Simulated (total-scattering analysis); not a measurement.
# S(Q) of liquid Cu₈₀Ni₂₀

600 atoms of liquid Cu₈₀Ni₂₀ at 1990 K were simulated by classical molecular dynamics, EAM Cu-Ni potential (Onat and Durukanoglu, J. Phys.: Condens. Matter 26, 035404 (2014)). The density is 7.50 g/cm³. All curves are averages over 8.4 ps. How it was made: 600 atoms placed at random at 7.97 g/cm³, melted at 2330 K for 8 ps, cooled at 100 K/ps. Whether it lies above its melting point isn't tested.

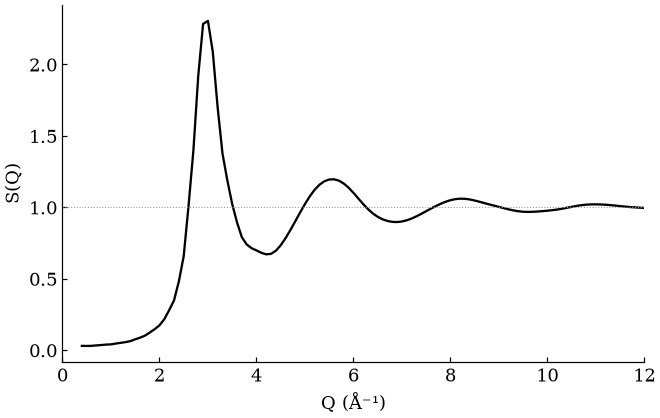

S(Q) has its highest peak at Q = 2.96 Å⁻¹, where it reaches about 2.3. The neutron curve nearly falls on the X-ray one that is drawn, although some pairs have other weights for each. The nearest neighbours lie 2.45 Å apart. Another peak follows at 5.6 Å⁻¹.

Cost of the run (LAMMPS, dynamics of 13266 steps in all, Cu4Ni, 600 atoms): 14 s of wall time on 1 thread of Arm Neoverse V2, shared host.
